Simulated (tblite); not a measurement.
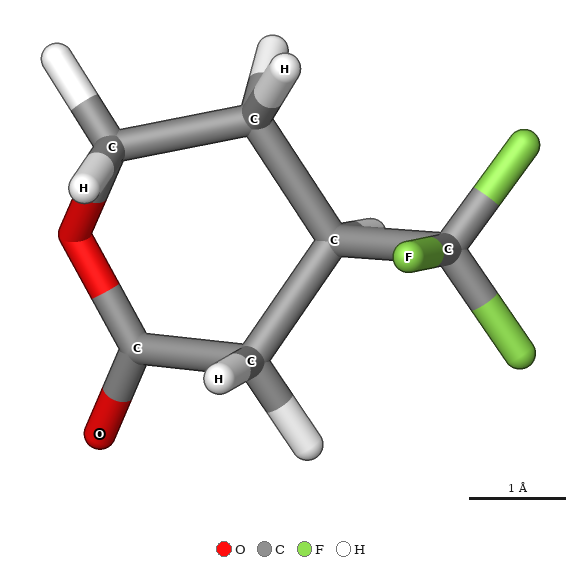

Fig. 1: The structure as given in the input (stick view, seen at a tilt). Bond lengths as drawn: C–C 1.49 to 1.53 Å, C–F 1.34 to 1.36 Å, C–H 1.09 to 1.11 Å and C–O 1.23 to 1.43 Å.

C6H7F3O2: geometry relaxation

- system: C6H7F3O2
- method: GFN2-xTB geometry optimisation, gas phase (tblite 0.8.0)

Input file
```
{"job": {"xc": "GFN2-xTB", "basis": "xTB", "kind": "relax"}, "charge": 0, "multiplicity": 1}
O      1.895600    -2.385900    -0.844900
C      1.415500    -1.294600    -0.529100
C     -0.008800    -0.930900    -0.752800
C     -0.595400    -0.285800     0.497600
C     -2.029100     0.136600     0.280400
F     -2.568100     0.663100     1.392500
F     -2.795800    -0.903000    -0.103000
F     -2.094600     1.078500    -0.693900
C      0.276400     0.877800     0.986600
C      1.585700     0.962300     0.237400
O      2.169800    -0.337300     0.069300
H     -0.577100    -1.843500    -0.998700
H     -0.079200    -0.261600    -1.615600
H     -0.592600    -1.053300     1.297500
H      0.478500     0.737700     2.054100
H     -0.253000     1.843200     0.923100
H      1.463800     1.423500    -0.752400
H      2.299700     1.579500     0.786700
```

The first line tells a small driver script what to run in tblite; the rest is the geometry in Å.

Machine: 1 CPU thread, shared host.

Launch command:
```bash
OMP_NUM_THREADS=1 python <driver script> task.json out
```

Log
```
step      E/eV     max force
  0   -1055.09539    2.788
  1   -1055.13523    3.693
  2   -1055.20384    0.579
  3   -1055.21408    0.387
  4   -1055.23060    0.215
  5   -1055.23467    0.192
  6   -1055.24167    0.115
  7   -1055.24400    0.100
  8   -1055.24535    0.078
  9   -1055.24619    0.072
 10   -1055.24719    0.073
 11   -1055.24795    0.062
 12   -1055.24847    0.047
 13   -1055.24882    0.040
 14   -1055.24882    0.040
 15   -1055.24899    0.036
 16   -1055.24942    0.087
 17   -1055.24953    0.070
 18   -1055.24967    0.054
 19   -1055.25015    0.032
 20   -1055.25029    0.044
 21   -1055.25078    0.057
 22   -1055.25108    0.039
 23   -1055.25135    0.040
 24   -1055.25153    0.037
 25   -1055.25179    0.049
 26   -1055.25209    0.056
 27   -1055.25237    0.043
 28   -1055.25256    0.039
 29   -1055.25271    0.038
 30   -1055.25288    0.034
 31   -1055.25309    0.032
 32   -1055.25331    0.034
 33   -1055.25353    0.042
 34   -1055.25380    0.043
 35   -1055.25411    0.047
 36   -1055.25442    0.039
 37   -1055.25464    0.034
 38   -1055.25481    0.034
 39   -1055.25500    0.037
 40   -1055.25525    0.046
 41   -1055.25554    0.041
 42   -1055.25579    0.044
 43   -1055.25601    0.050
 44   -1055.25625    0.046
 45   -1055.25652    0.040
 46   -1055.25681    0.045
 47   -1055.25713    0.050
 48   -1055.25757    0.050
 49   -1055.25823    0.077
 50   -1055.25913    0.096
 51   -1055.26013    0.078
 52   -1055.26103    0.069
 53   -1055.26183    0.072
 54   -1055.26283    0.084
 55   -1055.26311    0.222
 56   -1055.26519    0.101
 57   -1055.26634    0.077
 58   -1055.26817    0.084
 59   -1055.26882    0.082
 60   -1055.27030    0.059
 61   -1055.27109    0.056
 62   -1055.27158    0.069
 63   -1055.27206    0.056
 64   -1055.27256    0.053
 65   -1055.27325    0.049
 66   -1055.27362    0.044
 67   -1055.27393    0.041
 68   -1055.27413    0.037
 69   -1055.27434    0.030
 70   -1055.27455    0.030
 71   -1055.27473    0.027
 72   -1055.27486    0.030
 73   -1055.27497    0.026
 74   -1055.27506    0.026
 75   -1055.27514    0.023
 76   -1055.27520    0.018
 77   -1055.27526    0.015
 78   -1055.27530    0.014
 79   -1055.27533    0.012
 80   -1055.27535    0.009
 81   -1055.27536    0.017
 82   -1055.27537    0.007
 83   -1055.27537    0.005
 84   -1055.27538    0.005
 85   -1055.27539    0.007
 86   -1055.27540    0.008
 87   -1055.27541    0.008
 88   -1055.27542    0.007
 89   -1055.27543    0.008
 90   -1055.27544    0.008
 91   -1055.27545    0.007
 92   -1055.27546    0.007
 93   -1055.27547    0.007
 94   -1055.27547    0.007
 95   -1055.27548    0.007
 96   -1055.27549    0.005
 97   -1055.27550    0.006
 98   -1055.27550    0.007
 99   -1055.27551    0.006
100   -1055.27551    0.005
101   -1055.27552    0.006
102   -1055.27552    0.005
103   -1055.27553    0.004
```

Trajectory as extended XYZ (Å, eV, eV/Å), 12 frames, from step=0 to step=103
```
18
Properties=species:S:1:pos:R:3:forces:R:3 step=0 energy=-1055.09539
O     1.8956   -2.3859   -0.8449   -0.8780   2.5090   0.8420
C     1.4155   -1.2946   -0.5291    1.8380  -1.8170  -0.2630
C    -0.0088   -0.9309   -0.7528   -0.9470  -0.2820  -0.4800
C    -0.5954   -0.2858    0.4976    0.5230  -0.4710   0.7060
C    -2.0291    0.1366    0.2804    0.0090   0.0810  -0.3300
F    -2.5681    0.6631    1.3925   -0.0540  -0.0900  -0.3640
F    -2.7958   -0.9030   -0.1030    0.0410   0.4920   0.1240
F    -2.0946    1.0785   -0.6939   -0.2990  -0.3100   0.3790
C     0.2764    0.8778    0.9866   -0.5070   0.6390   0.6970
C     1.5857    0.9623    0.2374    0.2790  -0.3750  -0.4770
O     2.1698   -0.3373    0.0693   -0.1940  -0.1830  -0.2950
H    -0.5771   -1.8435   -0.9987    0.2240   0.2280   0.0000
H    -0.0792   -0.2616   -1.6156   -0.0030   0.0950   0.0350
H    -0.5926   -1.0533    1.2975   -0.2330   0.1560  -0.3070
H     0.4785    0.7377    2.0541    0.0690  -0.0390  -0.1000
H    -0.2530    1.8432    0.9231    0.1310  -0.2830  -0.2130
H     1.4638    1.4235   -0.7524   -0.1170  -0.0930   0.0110
H     2.2997    1.5795    0.7867    0.1190  -0.2560   0.0340
18
Properties=species:S:1:pos:R:3:forces:R:3 step=9 energy=-1055.24619
O     1.9283   -2.3449   -0.8010   -0.0320  -0.0240   0.0030
C     1.4435   -1.2861   -0.5283   -0.0110  -0.0010   0.0170
C    -0.0175   -0.9290   -0.7590    0.0040  -0.0060   0.0110
C    -0.5875   -0.3015    0.5199    0.0300  -0.0100   0.0020
C    -2.0261    0.1410    0.2767    0.0500  -0.0180   0.0120
F    -2.5810    0.6684    1.3786   -0.0030  -0.0060  -0.0450
F    -2.8060   -0.8797   -0.1014   -0.0220   0.0440   0.0120
F    -2.1184    1.0747   -0.6834   -0.0010  -0.0110   0.0310
C     0.2747    0.8772    1.0109    0.0230  -0.0010  -0.0110
C     1.5868    0.9482    0.2256    0.0240  -0.0310  -0.0150
O     2.1783   -0.3253    0.0456    0.0490  -0.0150  -0.0230
H    -0.5617   -1.8382   -1.0152    0.0190  -0.0150  -0.0300
H    -0.0953   -0.2348   -1.6009    0.0220   0.0280   0.0460
H    -0.6325   -1.0758    1.2928   -0.0410  -0.0070  -0.0020
H     0.4958    0.7522    2.0707   -0.0230  -0.0030   0.0030
H    -0.2508    1.8242    0.8859   -0.0230   0.0040   0.0000
H     1.4280    1.4087   -0.7572   -0.0270   0.0310   0.0340
H     2.3327    1.5271    0.7743   -0.0370   0.0430  -0.0440
18
Properties=species:S:1:pos:R:3:forces:R:3 step=18 energy=-1055.24967
O     1.9232   -2.3516   -0.7928    0.0170  -0.0400   0.0060
C     1.4455   -1.2886   -0.5261   -0.0240   0.0400   0.0270
C    -0.0145   -0.9297   -0.7557    0.0030  -0.0020   0.0020
C    -0.5878   -0.3079    0.5237    0.0100  -0.0030  -0.0010
C    -2.0238    0.1414    0.2772    0.0160  -0.0080   0.0050
F    -2.5789    0.6712    1.3774    0.0030   0.0060  -0.0130
F    -2.8107   -0.8732   -0.1013   -0.0090   0.0160  -0.0020
F    -2.1119    1.0764   -0.6819    0.0140  -0.0060   0.0150
C     0.2760    0.8713    1.0122    0.0070  -0.0020  -0.0080
C     1.5860    0.9467    0.2220    0.0020  -0.0120  -0.0120
O     2.1850   -0.3227    0.0346    0.0130  -0.0040  -0.0060
H    -0.5538   -1.8379   -1.0258   -0.0060   0.0060  -0.0140
H    -0.0870   -0.2228   -1.5870    0.0100   0.0080   0.0110
H    -0.6435   -1.0822    1.2961   -0.0030   0.0000  -0.0060
H     0.4932    0.7514    2.0735    0.0020  -0.0080  -0.0110
H    -0.2519    1.8170    0.8819   -0.0120  -0.0060   0.0160
H     1.4165    1.4122   -0.7564   -0.0200   0.0050   0.0020
H     2.3294    1.5353    0.7633   -0.0210   0.0100  -0.0130
18
Properties=species:S:1:pos:R:3:forces:R:3 step=28 energy=-1055.25256
O     1.9254   -2.3650   -0.7454   -0.0250   0.0120  -0.0010
C     1.4473   -1.2935   -0.5129    0.0010   0.0150   0.0160
C    -0.0093   -0.9307   -0.7571    0.0020   0.0020   0.0020
C    -0.5870   -0.3210    0.5264   -0.0040   0.0120  -0.0030
C    -2.0166    0.1448    0.2764   -0.0130   0.0010  -0.0020
F    -2.5689    0.6825    1.3739    0.0070   0.0110   0.0140
F    -2.8217   -0.8525   -0.1069    0.0100  -0.0170  -0.0170
F    -2.0837    1.0841   -0.6807    0.0000   0.0000  -0.0020
C     0.2760    0.8579    1.0182    0.0120  -0.0060  -0.0060
C     1.5718    0.9512    0.2071    0.0020   0.0010  -0.0040
O     2.1854   -0.3118    0.0225    0.0130   0.0100   0.0010
H    -0.5540   -1.8278   -1.0505    0.0060  -0.0110   0.0100
H    -0.0672   -0.2048   -1.5729    0.0010  -0.0150  -0.0140
H    -0.6471   -1.1002    1.2933   -0.0090   0.0110  -0.0060
H     0.5146    0.7273    2.0736   -0.0110  -0.0120  -0.0110
H    -0.2641    1.7997    0.9070    0.0200  -0.0100   0.0320
H     1.3782    1.4095   -0.7701   -0.0070  -0.0060  -0.0040
H     2.3122    1.5568    0.7327   -0.0060   0.0010  -0.0040
18
Properties=species:S:1:pos:R:3:forces:R:3 step=37 energy=-1055.25464
O     1.9182   -2.3712   -0.7025    0.0280   0.0180  -0.0080
C     1.4497   -1.2895   -0.4999    0.0020   0.0040   0.0090
C    -0.0046   -0.9293   -0.7587   -0.0040  -0.0170   0.0020
C    -0.5893   -0.3198    0.5212    0.0010   0.0110   0.0030
C    -2.0143    0.1550    0.2680   -0.0160   0.0000  -0.0010
F    -2.5654    0.6892    1.3680   -0.0050   0.0170   0.0080
F    -2.8198   -0.8409   -0.1185   -0.0090  -0.0040  -0.0280
F    -2.0788    1.0978   -0.6851    0.0070  -0.0010  -0.0030
C     0.2832    0.8454    1.0292    0.0130   0.0000   0.0030
C     1.5626    0.9587    0.1953   -0.0110  -0.0040  -0.0030
O     2.1907   -0.2980    0.0129   -0.0070   0.0080   0.0000
H    -0.5394   -1.8330   -1.0482   -0.0280  -0.0180   0.0030
H    -0.0624   -0.2119   -1.5818    0.0020  -0.0040   0.0070
H    -0.6654   -1.1044    1.2813    0.0100   0.0160   0.0030
H     0.5403    0.6810    2.0754    0.0210  -0.0020  -0.0060
H    -0.2555    1.7919    0.9605    0.0050  -0.0160   0.0090
H     1.3396    1.4018   -0.7828    0.0080   0.0120   0.0050
H     2.3017    1.5836    0.7005   -0.0170  -0.0190  -0.0040
18
Properties=species:S:1:pos:R:3:forces:R:3 step=46 energy=-1055.25681
O     1.9372   -2.3663   -0.6732   -0.0150   0.0000  -0.0170
C     1.4542   -1.2878   -0.4889    0.0130   0.0040  -0.0060
C    -0.0043   -0.9432   -0.7496    0.0060  -0.0070  -0.0010
C    -0.5949   -0.3197    0.5214    0.0090   0.0160   0.0090
C    -2.0136    0.1691    0.2535   -0.0090  -0.0010   0.0040
F    -2.5727    0.7004    1.3507   -0.0030   0.0150   0.0130
F    -2.8222   -0.8188   -0.1480    0.0000  -0.0110  -0.0180
F    -2.0654    1.1176   -0.6946    0.0450  -0.0030  -0.0010
C     0.2916    0.8301    1.0409    0.0150   0.0130   0.0210
C     1.5474    0.9711    0.1787   -0.0100  -0.0110   0.0040
O     2.1896   -0.2779   -0.0045    0.0110   0.0070  -0.0220
H    -0.5423   -1.8476   -1.0309    0.0140  -0.0350   0.0130
H    -0.0585   -0.2371   -1.5827   -0.0160   0.0140   0.0090
H    -0.6850   -1.1004    1.2842   -0.0250   0.0100  -0.0090
H     0.5913    0.6237    2.0679   -0.0070   0.0000   0.0210
H    -0.2468    1.7785    1.0330   -0.0160  -0.0130  -0.0160
H     1.3004    1.4085   -0.7964    0.0080   0.0070   0.0200
H     2.2852    1.6064    0.6733   -0.0200  -0.0060  -0.0260
18
Properties=species:S:1:pos:R:3:forces:R:3 step=56 energy=-1055.26519
O     1.9907   -2.3334   -0.6754   -0.0270   0.0210  -0.0090
C     1.4715   -1.2707   -0.4944    0.0570   0.0280   0.0150
C    -0.0099   -0.9982   -0.6930    0.0260  -0.0270   0.0020
C    -0.6106   -0.3341    0.5521    0.0410   0.0480   0.0370
C    -1.9890    0.2189    0.2063   -0.0200  -0.0110  -0.0080
F    -2.6053    0.7507    1.2714    0.0370   0.0390   0.0300
F    -2.8032   -0.7329   -0.2656   -0.0210  -0.0170  -0.0380
F    -1.9420    1.1828   -0.7265    0.0330   0.0070   0.0050
C     0.3163    0.7742    1.0874    0.0390   0.0890   0.0280
C     1.4997    1.0015    0.1427   -0.0320   0.0040   0.0240
O     2.1907   -0.2124   -0.0990    0.0170   0.0380   0.0110
H    -0.5064   -1.9404   -0.9143   -0.0560  -0.0360  -0.0470
H    -0.1153   -0.3293   -1.5521   -0.0220  -0.0360  -0.0250
H    -0.7837   -1.0877    1.3261    0.0230  -0.0310  -0.0120
H     0.7062    0.4891    2.0657   -0.0070  -0.0310  -0.0290
H    -0.2271    1.7112    1.2093   -0.0150   0.0220  -0.0180
H     1.1721    1.4494   -0.8050   -0.0290  -0.0680   0.0400
H     2.2365    1.6677    0.5993   -0.0430  -0.0410  -0.0060
18
Properties=species:S:1:pos:R:3:forces:R:3 step=65 energy=-1055.27325
O     2.0494   -2.2864   -0.6776   -0.0080  -0.0110  -0.0130
C     1.4877   -1.2453   -0.4979    0.0440  -0.0120  -0.0140
C    -0.0127   -1.0555   -0.6423   -0.0020  -0.0060   0.0270
C    -0.6197   -0.3482    0.5804    0.0010   0.0050  -0.0100
C    -1.9484    0.2727    0.1628    0.0060   0.0040  -0.0050
F    -2.6045    0.8192    1.1957    0.0240   0.0210   0.0010
F    -2.7755   -0.6269   -0.3849   -0.0070   0.0130   0.0070
F    -1.7853    1.2479   -0.7467   -0.0260   0.0200   0.0100
C     0.3362    0.7236    1.1361   -0.0190  -0.0090   0.0010
C     1.4322    1.0288    0.1176   -0.0300   0.0230   0.0040
O     2.1733   -0.1422   -0.1757    0.0280  -0.0030   0.0400
H    -0.4738   -2.0280   -0.8042   -0.0180  -0.0370  -0.0060
H    -0.1768   -0.4468   -1.5371    0.0060  -0.0060  -0.0070
H    -0.8589   -1.0807    1.3571    0.0130  -0.0080  -0.0200
H     0.8074    0.3499    2.0461    0.0000   0.0160   0.0040
H    -0.2003    1.6412    1.3800   -0.0070  -0.0240   0.0020
H     1.0031    1.4479   -0.8000    0.0060   0.0110  -0.0050
H     2.1578    1.7351    0.5254   -0.0120   0.0030  -0.0140
18
Properties=species:S:1:pos:R:3:forces:R:3 step=74 energy=-1055.27506
O     2.0635   -2.2770   -0.6946    0.0090  -0.0060   0.0020
C     1.4941   -1.2428   -0.5002    0.0180   0.0000  -0.0070
C    -0.0100   -1.0691   -0.6363   -0.0020   0.0030   0.0030
C    -0.6204   -0.3526    0.5791   -0.0060   0.0000  -0.0050
C    -1.9399    0.2862    0.1581    0.0000  -0.0040   0.0050
F    -2.5867    0.8395    1.1939   -0.0020  -0.0040  -0.0020
F    -2.7776   -0.6002   -0.3937   -0.0210   0.0090   0.0120
F    -1.7671    1.2645   -0.7463    0.0050  -0.0040   0.0010
C     0.3336    0.7160    1.1419   -0.0130  -0.0080   0.0000
C     1.4196    1.0315    0.1173   -0.0080   0.0100   0.0000
O     2.1706   -0.1359   -0.1711    0.0170   0.0080   0.0090
H    -0.4627   -2.0488   -0.7847    0.0000  -0.0070  -0.0030
H    -0.1821   -0.4756   -1.5400   -0.0010   0.0010  -0.0040
H    -0.8689   -1.0852    1.3527   -0.0060   0.0120  -0.0010
H     0.8137    0.3399    2.0462   -0.0030  -0.0050  -0.0030
H    -0.2105    1.6252    1.3989    0.0130   0.0020  -0.0050
H     0.9838    1.4408   -0.8013   -0.0100   0.0010  -0.0080
H     2.1383    1.7499    0.5149    0.0100  -0.0080   0.0070
18
Properties=species:S:1:pos:R:3:forces:R:3 step=84 energy=-1055.27538
O     2.0683   -2.2762   -0.6934   -0.0030  -0.0020   0.0010
C     1.4978   -1.2425   -0.4993   -0.0020   0.0050   0.0000
C    -0.0076   -1.0693   -0.6381    0.0020  -0.0030  -0.0040
C    -0.6222   -0.3539    0.5761    0.0030  -0.0020  -0.0020
C    -1.9424    0.2866    0.1595    0.0030   0.0010   0.0020
F    -2.5811    0.8430    1.1989    0.0000   0.0030  -0.0020
F    -2.7887   -0.5954   -0.3857    0.0010   0.0000   0.0050
F    -1.7699    1.2636   -0.7465   -0.0020  -0.0020  -0.0030
C     0.3313    0.7150    1.1398    0.0000  -0.0010   0.0010
C     1.4195    1.0309    0.1176    0.0000   0.0000   0.0010
O     2.1732   -0.1356   -0.1674   -0.0010   0.0030  -0.0020
H    -0.4580   -2.0501   -0.7884   -0.0010   0.0010   0.0010
H    -0.1785   -0.4759   -1.5423    0.0010  -0.0020   0.0040
H    -0.8707   -1.0857    1.3502   -0.0020   0.0010  -0.0030
H     0.8092    0.3382    2.0451    0.0000   0.0000  -0.0020
H    -0.2105    1.6259    1.3951    0.0000  -0.0020   0.0000
H     0.9844    1.4381   -0.8026    0.0000   0.0020  -0.0010
H     2.1373    1.7496    0.5162    0.0010  -0.0010   0.0040
18
Properties=species:S:1:pos:R:3:forces:R:3 step=93 energy=-1055.27547
O     2.0713   -2.2731   -0.6915    0.0010  -0.0020  -0.0030
C     1.4987   -1.2401   -0.4998   -0.0020   0.0000   0.0010
C    -0.0075   -1.0724   -0.6361    0.0020  -0.0030  -0.0060
C    -0.6233   -0.3543    0.5758    0.0040  -0.0040   0.0000
C    -1.9407    0.2900    0.1566    0.0020  -0.0020   0.0040
F    -2.5769    0.8530    1.1941   -0.0020   0.0030   0.0000
F    -2.7901   -0.5921   -0.3836   -0.0010   0.0030  -0.0010
F    -1.7658    1.2627   -0.7534   -0.0010  -0.0060  -0.0040
C     0.3324    0.7107    1.1415   -0.0010   0.0020   0.0010
C     1.4161    1.0332    0.1169    0.0020   0.0000   0.0020
O     2.1720   -0.1304   -0.1739   -0.0010   0.0000  -0.0010
H    -0.4546   -2.0552   -0.7822   -0.0020   0.0000   0.0000
H    -0.1809   -0.4832   -1.5422   -0.0020   0.0020  -0.0020
H    -0.8768   -1.0849    1.3494    0.0000  -0.0010   0.0030
H     0.8150    0.3281    2.0418   -0.0020   0.0010   0.0010
H    -0.2087    1.6196    1.4045   -0.0010   0.0030   0.0060
H     0.9777    1.4432   -0.8005    0.0010   0.0000   0.0000
H     2.1333    1.7515    0.5173    0.0030   0.0050  -0.0010
18
Properties=species:S:1:pos:R:3:forces:R:3 step=103 energy=-1055.27553
O     2.0714   -2.2721   -0.6939   -0.0010   0.0000  -0.0020
C     1.4983   -1.2395   -0.5011    0.0020  -0.0010   0.0000
C    -0.0079   -1.0723   -0.6373    0.0040   0.0000  -0.0020
C    -0.6230   -0.3548    0.5754    0.0020  -0.0010   0.0000
C    -1.9407    0.2891    0.1564   -0.0010   0.0010   0.0010
F    -2.5729    0.8603    1.1918   -0.0020   0.0030   0.0010
F    -2.7938   -0.5944   -0.3757    0.0020   0.0000  -0.0010
F    -1.7663    1.2552   -0.7607   -0.0020  -0.0020  -0.0010
C     0.3319    0.7107    1.1421    0.0020   0.0010  -0.0010
C     1.4169    1.0339    0.1188    0.0000  -0.0010  -0.0010
O     2.1717   -0.1302   -0.1737   -0.0010  -0.0010   0.0010
H    -0.4551   -2.0552   -0.7837    0.0010   0.0020   0.0020
H    -0.1821   -0.4830   -1.5433    0.0010   0.0030   0.0000
H    -0.8756   -1.0857    1.3489   -0.0030  -0.0010   0.0020
H     0.8132    0.3280    2.0431    0.0010  -0.0010  -0.0010
H    -0.2094    1.6193    1.4058   -0.0010   0.0010  -0.0010
H     0.9799    1.4458   -0.7985   -0.0020  -0.0030   0.0010
H     2.1348    1.7511    0.5204   -0.0020  -0.0020   0.0000
```

Summary

- outcome: converged
- total energy: −1055.2755 eV
- wall time: 0.72 s
- peak memory: 0.83 GiB

Hardware: one thread of AMD EPYC 7R13. The machine was shared with other jobs.
